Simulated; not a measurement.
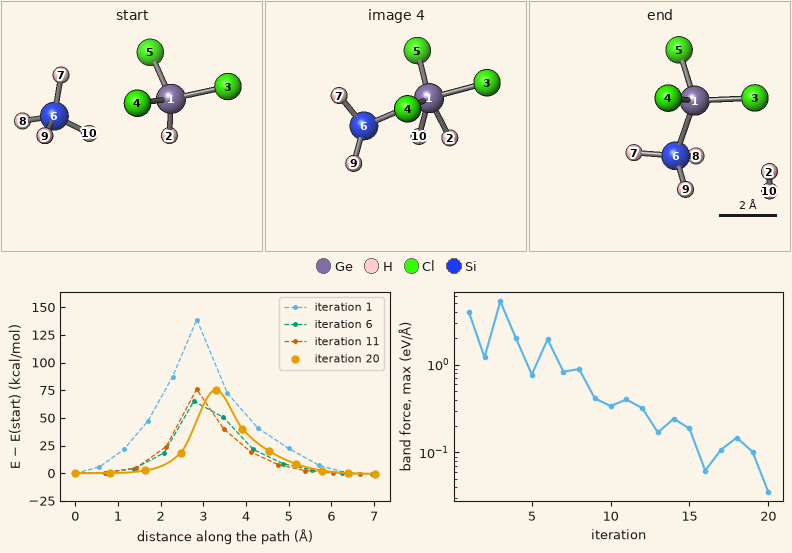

A search for the minimum-energy path of GeSiH5Cl3, made up at the start of GeHCl3 and SiH4 by the nudged elastic band. Images are numbered from 0 (start) to 10 (end). The plot follows the band through its iterations. Style: ball-and-stick. Shown from a free direction.

Theory: RKS PBE0-D4/def2-SVP. Settings: 9 movable images; climbing image; force threshold 0.05 eV/Å; iteration limit 60; starting path through a guess of the saddle point.

> Judge this run.

The result is final at these settings. The band converged in 20 iterations. The largest component of the band force went from 4 to 0.036 eV/Å. The climbing image converged on the top of the path. Its vibrational analysis gives one imaginary mode (1630i cm⁻¹), as a transition state must have. The first iteration put the highest image at 138.9 kcal/mol. The highest point, image 4, lies 75.2 kcal/mol above the start and 75.7 kcal/mol above the end; the end is at −0.5 kcal/mol relative to the start.

Limits of the set-up: the start holds two separate molecules, 2.8 Å apart at their closest, whose relative position is a soft coordinate.

The run took 7.5 min on 4 threads of Arm Neoverse V2 (shared host), peak memory 0.41 GiB.
